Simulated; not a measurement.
# C₂H₂F₂Si (SMILES C#C[SiH](F)F): what the fields show

Input

```
crystal:
  periodic: [false, false, false]
  atoms:
    - {symbol: C, position_ang: [-3.914656, -0.234877, -2.986654]}
    - {symbol: C, position_ang: [-3.357890, -0.701921, -2.011167]}
    - {symbol: F, position_ang: [-1.277137, -2.270656, -0.996078]}
    - {symbol: F, position_ang: [-2.058279, -0.241406, 0.421908]}
    - {symbol: Si, position_ang: [-2.575289, -1.427601, -0.541525]}
    - {symbol: H, position_ang: [-4.402827, 0.180649, -3.850365]}
    - {symbol: H, position_ang: [-3.477109, -2.306948, 0.220101]}
basis:
  gaussian: {orbitals: def2-TZVPD}
hamiltonian: {xc: pbe0}
output: {forces: true, orbitals: {seedname: orbitals}}
```

Run with:

```sh
dft run input.yaml --threads 1 --pin off --max-ram 2610MiB --events-out events.jsonl --progress --plain --runs-dir runs
```

Geometry: B3LYP-D3(BJ)/def2-SVP.

Method: isolated molecule in a Gaussian basis; Kohn-Sham density functional theory, functional PBE0.

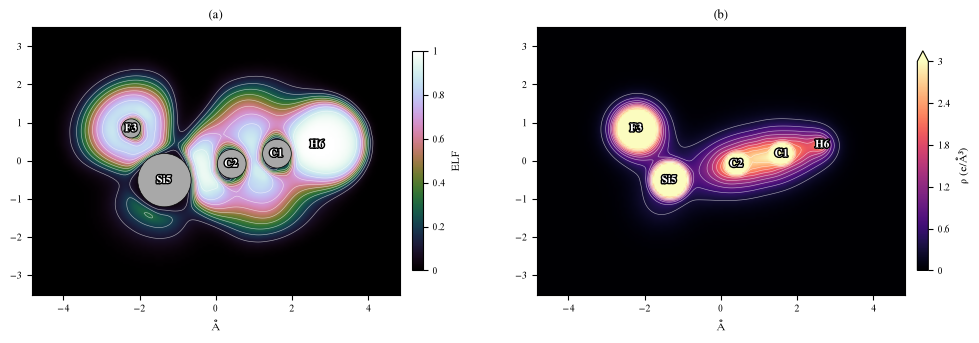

Figure 1. (a) electron localisation function; (b) electron density on the plane of atoms C2, Si5 and F3. Grey discs cover the atomic cores in the ELF map.

Interpret the plot.

Answer.
- The section cuts through C, F, Si and H sites.
- C–C (1.22 Å): the density is about 2.8 e/Å³ at the midpoint; the ELF peaks at about 0.85 between the atoms; a short, multiple covalent bond.
- Si–F (1.61 Å): ρ at the midpoint is about 1.2 e/Å³; the ELF peaks at about 0.85 in the valence shell of F, 0.6 Å from its nucleus, and is about 0.55 at the midpoint.
- C–Si (1.82 Å): ρ at the midpoint is about 1 e/Å³; the ELF peaks at about 0.95 between the atoms (localised, covalent bonding).
- C–H (1.08 Å): ρ is about 2.1 e/Å³ halfway; the ELF climbs to about 1 towards the hydrogen, as it does in any bond to H (a covalent bond by its length).
- The ELF also peaks beside F3, away from the bonds: lone-pair regions.

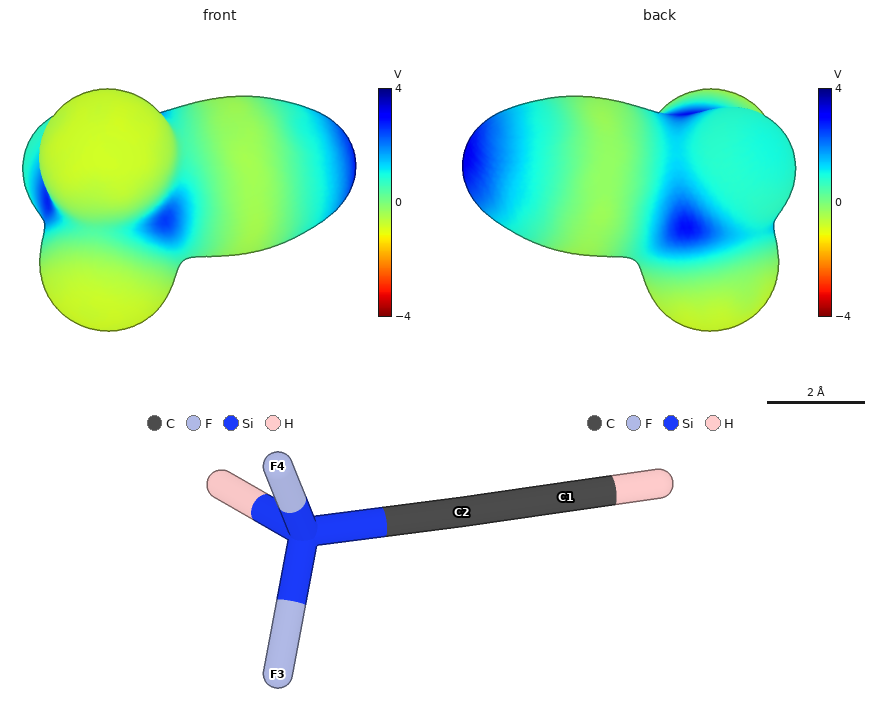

Figure 2. The molecular electrostatic potential painted on the density surface at 0.004 e/bohr³, seen from the front and from behind; red is negative and blue positive. The bare structure is drawn below in the same view.

Describe the electrostatic potential map.

Answer. The most negative region (about −0.8 V) lies over F3 and F4, the most positive (about +3.0 V) over H6.

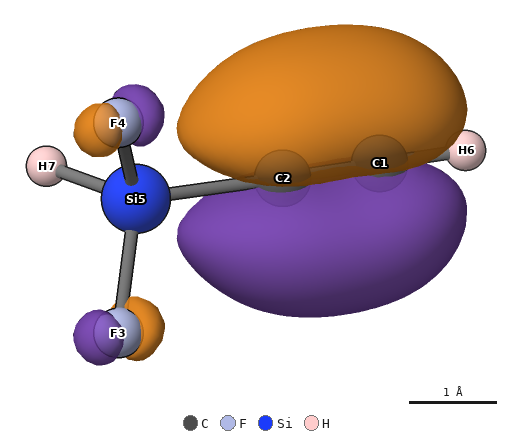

Figure 3. The HOMO−1 at ±0.1 Å⁻³ᐟ² (orange and purple are the two phases), seen at a tilt.

Where does this orbital lie, and at what energy?

Answer. Its weight (Hirshfeld) is mainly on C2 (about 45 %) and C1 (about 45 %); π-bonding across C2–C1. Its energy is −9.06 eV.

The run behind this (7 atoms in its input) took 13 s of wall time on one thread of Arm Neoverse V1. The host was shared with other jobs. The program was a development build.
